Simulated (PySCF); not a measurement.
**C$_{4}$H$_{12}$O$_{4}$Ti (Ti(OMe)4): density, localisation and related maps**

```yaml
atoms:
  - { symbol: Ti, position_ang: [-0.0476, -0.1053, 0.0232] }
  - { symbol: O, position_ang: [0.6779, -0.3013, 1.6389] }
  - { symbol: C, position_ang: [1.8329, -0.5850, 2.3476] }
  - { symbol: H, position_ang: [1.7015, -1.4923, 2.9645] }
  - { symbol: H, position_ang: [2.0889, 0.2469, 3.0280] }
  - { symbol: H, position_ang: [2.6939, -0.7519, 1.6739] }
  - { symbol: O, position_ang: [1.2147, -0.3704, -1.1951] }
  - { symbol: C, position_ang: [1.6889, -0.6812, -2.4539] }
  - { symbol: H, position_ang: [1.1492, -1.5428, -2.8885] }
  - { symbol: H, position_ang: [2.7620, -0.9417, -2.4105] }
  - { symbol: H, position_ang: [1.5792, 0.1741, -3.1455] }
  - { symbol: O, position_ang: [-0.7054, 1.5422, -0.1110] }
  - { symbol: C, position_ang: [-0.8102, 2.8251, 0.3941] }
  - { symbol: H, position_ang: [-0.3512, 2.9057, 1.3970] }
  - { symbol: H, position_ang: [-1.8698, 3.1258, 0.4825] }
  - { symbol: H, position_ang: [-0.3085, 3.5532, -0.2689] }
  - { symbol: O, position_ang: [-1.3782, -1.2603, -0.2267] }
  - { symbol: C, position_ang: [-2.7336, -1.5216, -0.2817] }
  - { symbol: H, position_ang: [-3.0818, -2.0133, 0.6449] }
  - { symbol: H, position_ang: [-2.9679, -2.1953, -1.1258] }
  - { symbol: H, position_ang: [-3.3217, -0.5944, -0.4164] }
```

Geometry: PBE0-D3(BJ)/def2-SVP.

Theory: PySCF, wB97X-D/def2-SVPD, SCF density, gas phase.

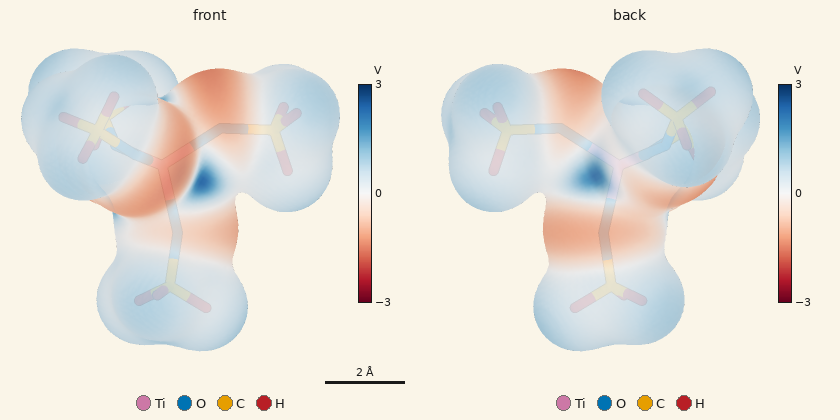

Figure 1. The electrostatic potential painted on the density surface at 0.004 e/bohr³, seen from the front and from behind; red is negative and blue positive.

Question: Which sites attract a positive test charge, and which a negative one?

Answer: A positive charge is drawn to the negative regions and a negative charge to the positive ones. The most negative region (about −1.4 V) lies over O2 and O17, the most positive (about +2.1 V) over Ti1.

Question: What dipole moment does the calculation give?

Answer: Its dipole moment is 0.51 D.

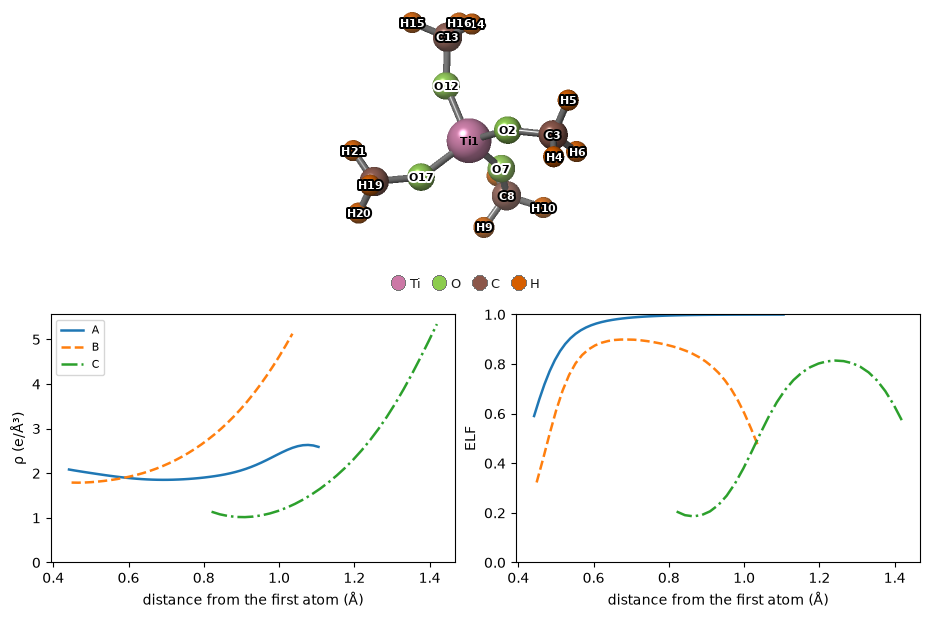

Figure 2. Electron density and ELF along straight lines between neighbouring atoms. The curves leave out the atomic cores. The structure is drawn too.

Question: Which curve belongs to which contact (C–H, C–O and Ti–O)? The first atom named is at distance zero.

Answer: Curve A: C–H (1.10 Å): the density is about 1.9 e/Å³ at the midpoint; the ELF climbs to about 1 towards the hydrogen, as it does in any bond to H (an ordinary covalent bond to hydrogen). Curve B: C–O (1.38 Å): the density is about 2.2 e/Å³ at the midpoint, with its minimum of 1.8 e/Å³ about 0.5 Å from C; the ELF peaks at about 0.90 between the atoms (a shared but strongly polarised pair). Curve C: Ti–O (1.77 Å): ρ at the midpoint is about 1 e/Å³; the ELF peaks at about 0.80 in the valence shell of O, 0.5 Å from its nucleus, and drops to about 0.20 between the two atoms.

The TDDFT wB97X-D/def2-SVPD run behind this (21 atoms in its input) took 1.7 min of wall time on 2 threads of Intel Xeon Platinum 8259CL, with a peak memory of 2 GiB. The host was shared, so the time is rough.
